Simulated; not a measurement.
# Single-point calculation of Cs₃N₂

The run: single-point calculation of Cs₃N₂ (R-3m, 5 atoms in the cell). Method and program: DFT PBE, scalar-relativistic, plane waves, PAW, spin-polarised.

The structure was made by swapping elements on the sites of another compound; it need not be a known phase. It belongs to a series of runs on one base structure; here: anti-tetradymite type (R-3m, No. 166).

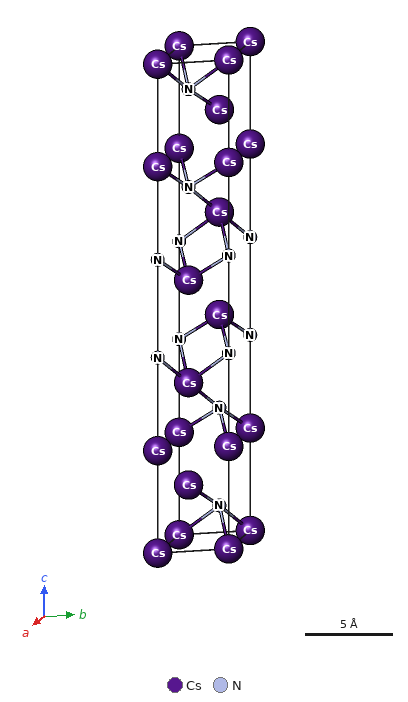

The structure as given in the input (ball-and-stick view of the cell 3 times as large as that of the calculation, set on its symmetry axes, seen slightly off an axis). Near neighbours in the crystal (not all of them lie inside the picture): Cs has 6 N at 3.14 Å; Cs has 3 N at 2.97 Å; N has 6 Cs at 2.97 to 3.14 Å.

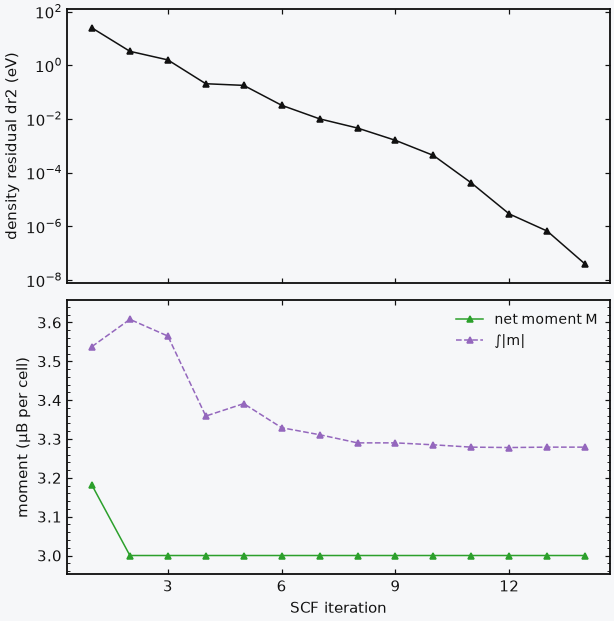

Convergence of the self-consistent field: density residual dr2 and magnetic moment against the SCF iteration. The residual falls at every step. The net moment goes from 3.2 to 3.0 μB per cell.

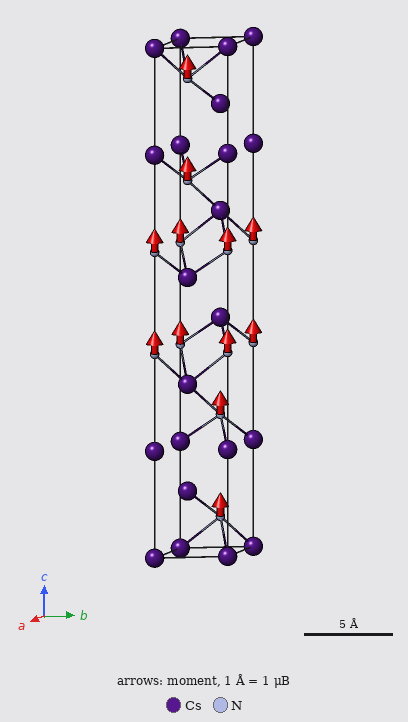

Magnetic moments of the sites as red arrows (ball-and-stick view of the cell 3 times as large as that of the calculation, set on its symmetry axes, seen slightly off an axis); small moments hardly show. The run is collinear, so the axis drawn is arbitrary. Site moments: N4, N5 (1.41 μB); Cs1 (0.06 μB). They are counted near the atoms and needn't add up to the moment of the cell. Atoms are counted from 1 in the order of the input.

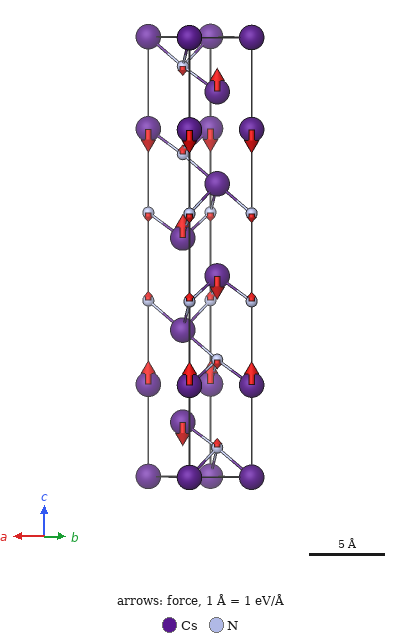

Forces on the atoms as red arrows (ball-and-stick view of the cell 3 times as large as that of the calculation, set on its symmetry axes, seen at an oblique angle). The largest act on Cs2, Cs3 (1.62 eV/Å); N4, N5 (0.65 eV/Å). Atoms are counted from 1 in the order of the input and aren't labelled in the picture. The geometry is not a stationary point of this energy.

The input that produced these results follows, with the program's output.

Input
```yaml
crystal:
  lattice:
    - [2.118217679, 1.2229535471, 9.8190134199]
    - [-2.118217679, 1.2229535471, 9.8190134199]
    - [0.0, -2.4459070943, 9.8190134199]
  atoms:
    - { symbol: Cs, position: [0.0, 0.0, 0.0] }
    - { symbol: Cs, position: [0.2095, 0.2095, 0.2095] }
    - { symbol: Cs, position: [0.7905, 0.7905, 0.7905] }
    - { symbol: "N", position: [0.4, 0.4, 0.4], spin: 1.0 }
    - { symbol: "N", position: [0.6, 0.6, 0.6], spin: 1.0 }
basis:
  ecutwfc: 420
kpoints:
  mp_grid: { grid: [6, 6, 6] }
hamiltonian:
  xc: pbe
scf:
  occupations: { method: gaussian, width: 0.1 }
  lower_state_search: "off"
output:
  forces: true
  stress: true
  eigenvalues: true
  populations: true
magnetization:
  spin_polarized: true
```

Launched with:
```bash
dft run input.yaml --threads 1 --pin off --max-ram 2560MiB --backend cpu --events-out ev --progress --plain --runs-dir out
```

What the program printed
```
basis.fft_grid_basis auto: the FFT boxes are laid along the combinations [[1, 0, -1], [0, 1, -1], [0, 0, 1]] of the cell's own vectors, 4.236, 4.236 and 10.119 Å long. The dense box has 30×30×72 points. Along the cell's own vectors, as sized, it would have 72×72×72, 5.76 times as many. Of the 12 symmetry operations that the crystal satisfies within crystal.symmetry.tolerance (time reversal apart; of a slab, those that keep its plane) the dense box along the cell's own vectors carries 12, and the one as laid loses 8 of those. basis.fft_grid_basis: typed keeps the cell's own vectors: state it where this run's energies or levels are differenced outside the engine with another run's, or held beside a run that keeps those vectors.
Engine: dft, aarch64-unknown-linux-gnu
Pseudopotentials: kind: paw
Pseudopotential: Cs, paw, valence charge 9, recommended cutoff 420 eV (normal), Cs.paw
Pseudopotential: N, paw, valence charge 5, recommended cutoff 420 eV (normal), N.paw
Functional definition: PBE
  parameter kappa = 0.804
  parameter beta = 0.06672455060314922
  exchange = pbe_x(kappa = kappa, mu = beta*pi^2/3)
  correlation = pbe_c(beta = beta)
Crystal: 5 atoms, lattice volume = 152.616 Å³
Basis set: ecut = 420 eV, 2949 PW (Γ), FFT grids on a1−a3, a2−a3, a3, exchange–correlation on 60×60×144 points (8 copies of the dense FFT grid, shifted against one another)
Bands: 25, of which v1, the nominal top of the filled ones, is band 19 counted from 1 (18 counted from 0)
Symmetry: 12 space group operations
Space group: R-3m (ITA 166), of the structure as read, at distance tolerance 5.3e-5 Å
Magnetic group: BNS 166.97 (UNI 1327), of the structure as read, at distance tolerance 5.3e-5 Å
k-points: 32 of 216
Non-local potential: Cs, projectors of the file, l = 0: 3, l = 1: 2, l = 2: 2, l = 3: 2
Non-local potential: N, projectors of the file, l = 0: 2, l = 1: 2, l = 2: 1
PAW form: soft (Blöchl's): semilocal exchange-correlation on the pseudo side does not see the compensation charge
PAW one-centre angular grid: Cs, 194 points (default); XC on 64 Gauss nodes
PAW one-centre angular grid: N, 110 points (default); XC on 64 Gauss nodes
Initial density: superposition of atomic densities (chi_scale 0.1, normalization cell, long waves kept (reshape's long-wave potential 0.66 eV rms))
Starting moments: Σ|m| = 2 μB on 2 of 5 sites
Initial wavefunctions: pseudopotential atomic-orbital guess
Functional: x = pbe(κ = 0.804, μ = 0.2195149727645171), c = pbe(β = 0.06672455060314922)
SCF iter   1: F=—  HF=-17776.624936 eV  |F-HF|=—  |Δ(HF+E_count)|=         —  Δρ=4.64e-2 (↑2.65e-2 ↓4.64e-2)  dr2=2.45e1  dr2_m=2.40e-1  M=3.181 μB ∫|m|=3.538 μB  β_m=1.00  ethr=3.10e-3  ⟨swp⟩=10.4  Hψ=9671  notcnv=0
preconditioner: auto → Kerker (q_TF=auto, 2.154 Å⁻¹)  [metal: Δε(μ)=0.032 eV  Ē_g=9.074 eV  σ=0.100 eV  W_gap=0.18  n_scr=30 (ndim 8)  ℏωp=16.7 eV  f_vac=0.000  D(μ)=4.61/eV (n_scr^D=36)]
spin=Collinear: Kerker preconditioning applied to the charge; magnetization (m = ρ↑ − ρ↓) channel mixes plain (no charge-response kernel on spin).
SCF iter   2: F=—  HF=-17775.013773 eV  |F-HF|=—  |Δ(HF+E_count)|=    1.61e0  Δρ=1.56e-2 (↑7.79e-3 ↓1.56e-2)  dr2=3.30e0  dr2_m=5.90e-2  M=3.000 μB ∫|m|=3.608 μB  β_m=1.00  ethr=3.10e-3  ⟨swp⟩=3.0  Hψ=3727  notcnv=0  defer=45
SCF iter   3: F=—  HF=-17774.884185 eV  |F-HF|=—  |Δ(HF+E_count)|=   1.30e-1  Δρ=9.63e-3 (↑7.09e-3 ↓9.63e-3)  dr2=1.58e0  dr2_m=9.68e-3  M=3.000 μB ∫|m|=3.565 μB  β_m=1.00  ethr=3.10e-3  ⟨swp⟩=2.0  Hψ=2027  notcnv=0  defer=64
SCF iter   4: F=—  HF=-17774.638212 eV  |F-HF|=—  |Δ(HF+E_count)|=   2.46e-1  Δρ=6.85e-3 (↑6.85e-3 ↓6.63e-3)  dr2=2.05e-1  dr2_m=1.50e-3  M=3.000 μB ∫|m|=3.359 μB  β_m=0.30  ethr=3.10e-3  ⟨swp⟩=3.3  Hψ=3534  notcnv=0  defer=66
SCF iter   5: F=—  HF=-17774.660561 eV  |F-HF|=—  |Δ(HF+E_count)|=   2.23e-2  Δρ=2.50e-3 (↑2.50e-3 ↓1.98e-3)  dr2=1.78e-1  dr2_m=8.69e-4  M=3.000 μB ∫|m|=3.391 μB  β_m=1.00  ethr=5.53e-4  ⟨swp⟩=2.6  Hψ=3143  notcnv=0  defer=64
SCF iter   6: F=—  HF=-17774.647429 eV  |F-HF|=—  |Δ(HF+E_count)|=   1.31e-2  Δρ=2.20e-3 (↑2.20e-3 ↓9.59e-4)  dr2=3.23e-2  dr2_m=8.40e-4  M=3.000 μB ∫|m|=3.329 μB  β_m=0.30  ethr=4.81e-4  ⟨swp⟩=2.2  Hψ=2264  notcnv=0  defer=64
SCF iter   7: F=—  HF=-17774.650186 eV  |F-HF|=—  |Δ(HF+E_count)|=   2.76e-3  Δρ=1.55e-3 (↑1.20e-3 ↓1.55e-3)  dr2=1.01e-2  dr2_m=5.13e-4  M=3.000 μB ∫|m|=3.311 μB  β_m=0.30  ethr=8.73e-5  ⟨swp⟩=2.0  Hψ=2955  notcnv=0  defer=62
SCF iter   8: F=—  HF=-17774.652593 eV  |F-HF|=—  |Δ(HF+E_count)|=   2.41e-3  Δρ=1.30e-3 (↑5.87e-4 ↓1.30e-3)  dr2=4.59e-3  dr2_m=4.21e-4  M=3.000 μB ∫|m|=3.290 μB  β_m=0.30  ethr=2.73e-5  ⟨swp⟩=2.8  Hψ=2682  notcnv=0  defer=62
Mixer restart at iter 8: flushing history
spin-set hold released at iteration 8 (site moments contracting): the magnetisation degrees of freedom join the quasi-Newton model from the next iteration; the mixer history was flushed
SCF iter   9: F=—  HF=-17774.653640 eV  |F-HF|=—  |Δ(HF+E_count)|=   1.05e-3  Δρ=8.37e-4 (↑4.11e-4 ↓8.37e-4)  dr2=1.60e-3  dr2_m=2.86e-4  M=3.000 μB ∫|m|=3.290 μB  β_m=0.51  ethr=1.24e-5  ⟨swp⟩=1.7  Hψ=1632  notcnv=0  defer=62
SCF iter  10: F=—  HF=-17774.655265 eV  |F-HF|=—  |Δ(HF+E_count)|=   1.62e-3  Δρ=4.17e-4 (↑2.50e-4 ↓4.17e-4)  dr2=4.39e-4  dr2_m=9.53e-5  M=3.000 μB ∫|m|=3.285 μB  β_m=0.76  ethr=4.32e-6  ⟨swp⟩=2.0  Hψ=2203  notcnv=0  defer=62
SCF iter  11: F=—  HF=-17774.655672 eV  |F-HF|=—  |Δ(HF+E_count)|=   4.07e-4  Δρ=1.38e-4 (↑6.32e-5 ↓1.38e-4)  dr2=4.15e-5  dr2_m=1.04e-5  M=3.000 μB ∫|m|=3.279 μB  β_m=0.88  ethr=1.19e-6  ⟨swp⟩=2.0  Hψ=2584  notcnv=0  defer=62
SCF iter  12: F=—  HF=-17774.655724 eV  |F-HF|=—  |Δ(HF+E_count)|=   5.26e-5  Δρ=3.01e-5 (↑1.48e-5 ↓3.01e-5)  dr2=2.91e-6  dr2_m=2.98e-7  M=3.000 μB ∫|m|=3.278 μB  β_m=0.94  ethr=1.12e-7  ⟨swp⟩=2.0  Hψ=2644  notcnv=0  defer=62
SCF iter  13: F=—  HF=-17774.655728 eV  |F-HF|=—  |Δ(HF+E_count)|=   3.61e-6  Δρ=1.14e-5 (↑1.14e-5 ↓7.88e-6)  dr2=6.70e-7  dr2_m=2.69e-8  M=3.000 μB ∫|m|=3.279 μB  β_m=0.97  ethr=7.88e-9  ⟨swp⟩=2.0  Hψ=2553  notcnv=0  defer=62
SCF iter  14: F=-17774.655729 eV  HF=-17774.655728 eV  |F-HF|=3.42e-8  |Δ(HF+E_count)|=   4.05e-7  Δρ=2.22e-6 (↑2.06e-6 ↓2.22e-6)  dr2=3.95e-8  dr2_m=2.21e-9  M=3.000 μB ∫|m|=3.279 μB  ethr=2.70e-10  ⟨swp⟩=10.2  Hψ=8583  notcnv=0
SCF 1 converged in 14 iterations: F = -17774.655729 eV  dr2 = 3.95e-8
  greatest PAW one-centre occupation: 0.929 electrons in one spin orbital (limit 2), on the Cs atom at site 2 (counted from 0), in its partial waves of l = 0
SCF converged after 14 iterations
Magnetization: 3.0000 μB (20.0000 up, 17.0000 down)
Absolute magnetization: 3.2771 μB (∫|ρ↑−ρ↓|, with the PAW one-centre terms)
Spin contamination: 0.0891 ħ² per cell (⟨S²⟩ above its minimum at these occupations)
Per-site moments (μB) at R_I (Å): [(0.06274793412731651, 1.2938950364169026), (0.019341581447698916, 1.2249364782041414), (0.019341581447698934, 1.2249364782041408), (1.4057119962576368, 1.2249364782041408), (1.4057119962576377, 1.2249364782041414)]
Free energy (F): -17774.655729 eV
Harris-Foulkes:  -17774.655728 eV  (|F-HF|=3.42e-8)
Internal energy: -17774.641064 eV  (E = F + TS)
E sigma→0 (E₀):  -17774.648396 eV
Entropy (-TS):   -0.014665 eV (-2.933 meV/atom)
Fermi energy:    6.811387 eV
--- Per-component energies (eV) ---
  E_band       = -102.876595
  E_kinetic    = 680.128781
  E_local      = -1011.436159  (includes V_loc(G=0)·N_el)
  E_nonlocal   = 185.302219
  E_hartree    = 336.354146
  E_xc         = -642.358600
  E_vxc        = -531.050309  (∫ρ·V_xc dr)
  E_paw        = -15453.038520  (= ΣΔE_a)
  E_vpaw       = -98.530075  (= ΣTr[D̂ρ^β])
  E_aug_tail   = 0.000163  (compensation charges beyond the density's cutoff)
  E_ewald      = -1869.593094
  E_smearing   = -0.014665  (= −TS)
  E_closure    = 0.000000  (closes the sum)
  Σ components = -17774.655729   (vs F -17774.655729, Δ=0.00e0)
--- Forces (eV/Å), atoms counted from 1 ---
  atom   1  Cs     0.00000000     0.00000000     0.00000000
  atom   2  Cs     0.00000000    -0.00000000     1.61772066
  atom   3  Cs     0.00000000     0.00000000    -1.61772066
  atom   4  N      0.00000000    -0.00000000     0.64774929
  atom   5  N      0.00000000     0.00000000    -0.64774929
  max |Σ_I F_I| component: 4.63e-18 eV/Å
--- Stress (GPa, compression-positive) ---
        2.801617       0.000000       0.000000
        0.000000       2.801617       0.000000
        0.000000       0.000000       2.264219
  P = ⅓ Tr σ = 2.6225 GPa (26.225 kbar)
--- Band table (eV; the first three rows and the last of 64) ---
  k-point 0 ↑: bands = ["-16.2873", "-15.7229", "-14.3584", "-6.3321", "-6.2518", "-3.3800", "-2.6942", "-2.6942", "-2.1211", "-2.1211", "-1.8188", "-0.9975", "-0.7441", "-0.7441", "4.8083", "4.8083", "5.0040", "5.0646", "5.0646", "5.5302", "8.3769", "8.4472", "10.0478", "10.0478", "10.9078"]
  k-point 1 ↑: bands = ["-16.2274", "-15.7260", "-14.3292", "-6.3358", "-6.2455", "-3.5582", "-2.9323", "-2.8139", "-2.1519", "-2.1289", "-1.8893", "-1.0357", "-0.9478", "-0.8086", "4.8186", "4.8951", "4.9217", "5.0232", "5.3383", "5.5458", "8.5194", "8.9530", "9.4079", "10.3978", "11.0681"]
  k-point 2 ↑: bands = ["-16.0847", "-15.7530", "-14.2698", "-6.3490", "-6.2595", "-3.8276", "-3.3273", "-3.0167", "-2.3041", "-2.1740", "-2.0101", "-1.3333", "-1.0889", "-0.9293", "4.6156", "4.8564", "5.0322", "5.1277", "5.4897", "5.7511", "8.0670", "9.6353", "9.9949", "10.4962", "11.0429"]
  k-point 31 ↓: bands = ["-16.2739", "-15.7089", "-14.3051", "-4.8467", "-4.3080", "-3.0391", "-2.6840", "-2.6840", "-2.1108", "-2.1108", "-1.6071", "-0.7993", "-0.6952", "-0.6952", "5.8028", "6.0611", "6.9383", "6.9383", "7.0420", "7.0420", "8.4405", "9.0299", "10.0000", "10.0000", "11.1397"]
--- Löwdin populations: 5 sites ---
  site symbol       q [e]    m [muB]
     0     Cs      8.1669     0.0087
     1     Cs      8.1646    -0.0238
     2     Cs      8.1646    -0.0238
     3      N      5.9606     1.5660
     4      N      5.9606     1.5660
  spilling = 0.015747 (of n_electrons = 37.000000)
```

File populations.tsv
```
# site	symbol	l	j	q_up	q_dn
# orbitals = lowdin
# n_electrons = 37.000000
# spilling = 0.015747
0	Cs	0_5S	-	0.956179	0.956199
0	Cs	0_6S	-	0.160964	0.200376
0	Cs	1_5P	-	2.970672	2.922517
1	Cs	0_5S	-	0.940389	0.941931
1	Cs	0_6S	-	0.175914	0.212609
1	Cs	1_5P	-	2.954117	2.939666
2	Cs	0_5S	-	0.940389	0.941931
2	Cs	0_6S	-	0.175914	0.212609
2	Cs	1_5P	-	2.954117	2.939666
3	N	0_2S	-	0.948562	0.938119
3	N	1_2P	-	2.814734	1.259186
4	N	0_2S	-	0.948562	0.938119
4	N	1_2P	-	2.814734	1.259186
```

Results in brief

| quantity | value |
| --- | --- |
| outcome | converged |
| space group (tolerance 0.01 Å) | R-3m (166) |
| electrons treated | 37 |
| free energy | −17774.6557 eV |
| Fermi energy | 6.811 eV |
| gap on the k-point mesh | none (metallic) |
| net moment of the cell | 3.00 μB |
| integrated absolute moment | 3.28 μB |
| pressure | 2.62 GPa |
| largest force (length of the vector) | 1.618 eV/Å |
| hardware | 1 thread of Arm Neoverse V2, 112 GiB of memory available, shared host |
| wall time | 28 s |
| peak memory | 0.5 GiB |
